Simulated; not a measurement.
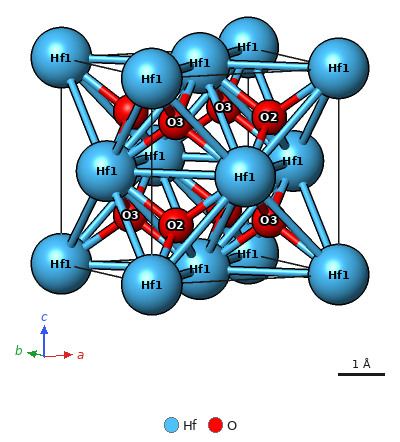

Figure 1. The structure (ball-and-stick view of the cell 4 times as large as that of the calculation, set on its symmetry axes, seen at an oblique angle; atoms are numbered from 1 in the order of the input). An atom can appear more than once, as a periodic image.

**Single-point calculation, with input and output: HfO2**

- system: HfO2 (3 atoms in the cell)
- method: DFT, PBE, PAW with the program's default frozen-core files, scalar-relativistic, no spin polarisation

Its volume is 0.70 times that of the source entry. It belongs to a series of runs on one base structure; here: volume scaled by 0.7, to set the pressure. Figures and captions count atoms from 1; the log counts them from 0 in places.

**What the program printed**
```
Engine: dft, x86_64-unknown-linux-gnu
Pseudopotentials: kind: paw
Pseudopotential: Hf, paw, valence charge 26, recommended cutoff 420 eV (normal), Hf.paw
Pseudopotential: O, paw, valence charge 6, recommended cutoff 420 eV (normal), O.paw
Functional definition: PBE
  parameter kappa = 0.804
  parameter beta = 0.06672455060314922
  exchange = pbe_x(kappa = kappa, mu = beta*pi^2/3)
  correlation = pbe_c(beta = beta)
Crystal: 3 atoms, lattice volume = 23.179 Å³
Basis set: ecut = 420 eV, 459 PW (Γ), exchange–correlation on 48×48×48 points (8 copies of the dense FFT grid, shifted against one another)
Bands: 23, of which v1, the nominal top of the filled ones, is band 19 counted from 1 (18 counted from 0)
Symmetry: 48 space group operations
Space group: Fm-3m (ITA 225), of the structure as read, at distance tolerance 2.9e-5 Å
k-points: 72 of 1728
Non-local potential: Hf, projectors of the file, l = 0: 3, l = 1: 2, l = 2: 2, l = 3: 3
Non-local potential: O, projectors of the file, l = 0: 2, l = 1: 2, l = 2: 1
PAW form: soft (Blöchl's): semilocal exchange-correlation on the pseudo side does not see the compensation charge
PAW one-centre angular grid: Hf, 590 points (default); XC on 64 Gauss nodes
PAW one-centre angular grid: O, 110 points (default); XC on 64 Gauss nodes
Initial density: superposition of atomic densities (neutral atoms: chi_scale 0, normalization atom), corrected by the library's trained network
Initial wavefunctions: pseudopotential atomic-orbital guess
Functional: x = pbe(κ = 0.804, μ = 0.2195149727645171), c = pbe(β = 0.06672455060314922)
SCF iter   1: F=—  HF=-16857.197729 eV  |F-HF|=—  |Δ(HF+E_count)|=         —  Δρ=6.43e-3  dr2=7.10e-3  ethr=1.77e-3  ⟨swp⟩=5.6  Hψ=6992  notcnv=0
preconditioner: auto → none  [insulator: Δε(μ)=4.370 eV  Ē_g=20.143 eV  σ=0.050 eV  W_gap=1.00  n_scr=14 (ndim 8)  ℏωp=46.3 eV  f_vac=0.031  D(μ)=0.00/eV (n_scr^D=0)  ε∞_Penn≈6.3]
SCF iter   2: F=—  HF=-16857.198446 eV  |F-HF|=—  |Δ(HF+E_count)|=   7.17e-4  Δρ=3.69e-3  dr2=1.26e-3  ethr=1.87e-5  ⟨swp⟩=2.1  Hψ=3795  notcnv=0
SCF iter   3: F=—  HF=-16857.198476 eV  |F-HF|=—  |Δ(HF+E_count)|=   3.03e-5  Δρ=1.50e-3  dr2=2.29e-4  ethr=3.31e-6  ⟨swp⟩=2.0  Hψ=2729  notcnv=0
SCF iter   4: F=—  HF=-16857.198609 eV  |F-HF|=—  |Δ(HF+E_count)|=   1.33e-4  Δρ=6.90e-4  dr2=4.51e-5  ethr=6.02e-7  ⟨swp⟩=2.8  Hψ=2954  notcnv=0
SCF iter   5: F=—  HF=-16857.198777 eV  |F-HF|=—  |Δ(HF+E_count)|=   1.67e-4  Δρ=1.49e-4  dr2=2.37e-6  ethr=1.19e-7  ⟨swp⟩=2.0  Hψ=2925  notcnv=0
SCF iter   6: F=-16857.198779 eV  HF=-16857.198779 eV  |F-HF|=5.26e-8  |Δ(HF+E_count)|=   2.37e-6  Δρ=2.42e-5  dr2=5.00e-8  ethr=2.63e-10  ⟨swp⟩=4.4  Hψ=8720  notcnv=0
SCF 1 converged in 6 iterations: F = -16857.198779 eV  dr2 = 5.00e-8
  greatest PAW one-centre occupation: 0.999 electrons in one spin orbital (limit 2), on the Hf atom at site 0 (counted from 0), in its partial waves of l = 3
SCF converged after 6 iterations
Free energy (F): -16857.198779 eV
Harris-Foulkes:  -16857.198779 eV  (|F-HF|=5.26e-8)
Internal energy: -16857.198779 eV  (E = F + TS)
E sigma→0 (E₀):  -16857.198779 eV
Fermi energy:    26.462849 eV
--- Per-component energies (eV) ---
  E_band       = 376.320627
  E_kinetic    = 813.713173
  E_local      = -4721.326521  (includes V_loc(G=0)·N_el)
  E_nonlocal   = -1140.025061
  E_hartree    = 2278.144748
  E_xc         = -458.300145
  E_vxc        = -468.963431  (∫ρ·V_xc dr)
  E_paw        = -7253.139001  (= ΣΔE_a)
  E_vpaw       = 1336.622265  (= ΣTr[D̂ρ^β])
  E_aug_tail   = 0.005315  (compensation charges beyond the density's cutoff)
  E_ewald      = -6376.271287
  E_smearing   = -0.000000  (= −TS)
  E_closure    = 0.000000  (closes the sum)
  Σ components = -16857.198779   (vs F -16857.198779, Δ=0.00e0)
--- Forces (eV/Å), atoms counted from 1 ---
  atom   1  Hf    -0.00000000    -0.00000000    -0.00000000
  atom   2  O     -0.00000000    -0.00000000    -0.00000000
  atom   3  O     -0.00000000     0.00000000    -0.00000000
  max |Σ_I F_I| component: 1.39e-17 eV/Å
--- Stress (GPa, compression-positive) ---
      184.715484      -0.000000       0.000000
       -0.000000     184.715484       0.000000
        0.000000      -0.000000     184.715484
  P = ⅓ Tr σ = 184.7155 GPa (1847.155 kbar)
--- Band table (eV; the first three rows and the last of 72) ---
  k-point 0: bands = ["-35.5287", "-4.2203", "-4.2203", "-4.2203", "3.0418", "7.5035", "14.8353", "14.8353", "14.8353", "15.0656", "15.0656", "15.0656", "15.5496", "16.2142", "16.2142", "16.2142", "23.4671", "23.4671", "23.4671", "28.5951", "28.5951", "32.6148", "39.5070"]
  k-point 1: bands = ["-35.5227", "-4.3849", "-4.2345", "-4.2345", "3.2871", "7.3556", "14.8379", "14.8413", "14.8413", "15.0373", "15.0373", "15.0658", "15.3229", "16.3462", "16.3462", "16.7780", "23.2308", "23.2308", "23.2488", "28.8876", "28.8876", "32.8818", "38.6545"]
  k-point 2: bands = ["-35.5062", "-4.7918", "-4.2730", "-4.2730", "3.8873", "7.0416", "14.8488", "14.8564", "14.8564", "14.9873", "14.9873", "15.0664", "15.1176", "16.6766", "16.6766", "17.8559", "22.7004", "22.7287", "22.7287", "29.5105", "29.5105", "33.3184", "37.5378"]
  k-point 71: bands = ["-35.4082", "-5.5256", "-5.5256", "-4.7581", "6.7201", "6.7201", "14.7320", "14.8441", "14.9248", "14.9248", "14.9810", "15.0550", "15.0550", "17.3210", "17.3782", "20.9449", "20.9449", "22.0376", "23.9428", "30.3233", "30.9269", "34.6124", "34.6124"]
```

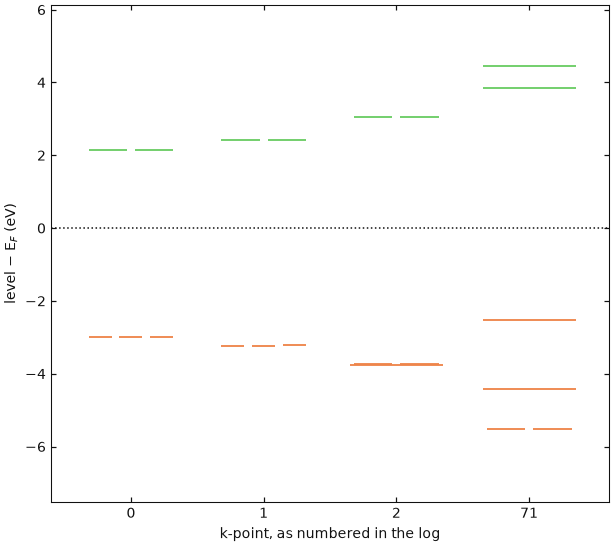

Figure 2. Kohn–Sham levels near the Fermi level (dotted) at the few k-points that the log prints; levels within 0.02 eV of each other stand side by side. Among these points the highest filled and lowest empty levels are 4.65 eV apart; the gap on the full mesh, 4.31 eV, has an edge at a point that isn't printed.

This output came from the following input.

**The input**
```yaml
crystal:
  lattice:
    - [0.0, 2.2630293487, 2.2630293487]
    - [2.2630293487, 0.0, 2.2630293487]
    - [2.2630293487, 2.2630293487, 0.0]
  atoms:
    - { symbol: Hf, position: [0.0, 0.0, 0.0] }
    - { symbol: O, position: [0.25, 0.25, 0.25] }
    - { symbol: O, position: [0.75, 0.75, 0.75] }
kpoints:
  mp_grid: { grid: [12, 12, 12] }
scf:
  occupations: { method: fermi_dirac, width: 0.05 }
hamiltonian:
  xc: pbe
  pseudopotentials: { kind: paw }
output:
  forces: true
  stress: true
  eigenvalues: true
```

Launch command:
```bash
dft run input.yaml --threads 2 --pin off --max-ram 5120MiB --backend cpu --events-out ev --progress --plain --runs-dir out
```

**Results in brief**

```csv
quantity,value
outcome,converged
space group (tolerance 0.01 Å),Fm-3m (225)
electrons treated,38
free energy,−16857.1988 eV
Fermi energy,26.463 eV
gap on the k-point mesh,4.31 eV
pressure,184.72 GPa
largest force (length of the vector),under 0.001 eV/Å
hardware,"2 threads of Intel Xeon @ 2.50GHz (Skylake/Cascade Lake), 189 GiB of memory available, shared host"
wall time,3 s (CPU time 5.1 s)
peak memory,0.35 GiB
```

Spin–orbit coupling is left out, which matters for Hf. The cell is under a pressure of 185 GPa at this level, so it is not at its equilibrium volume.
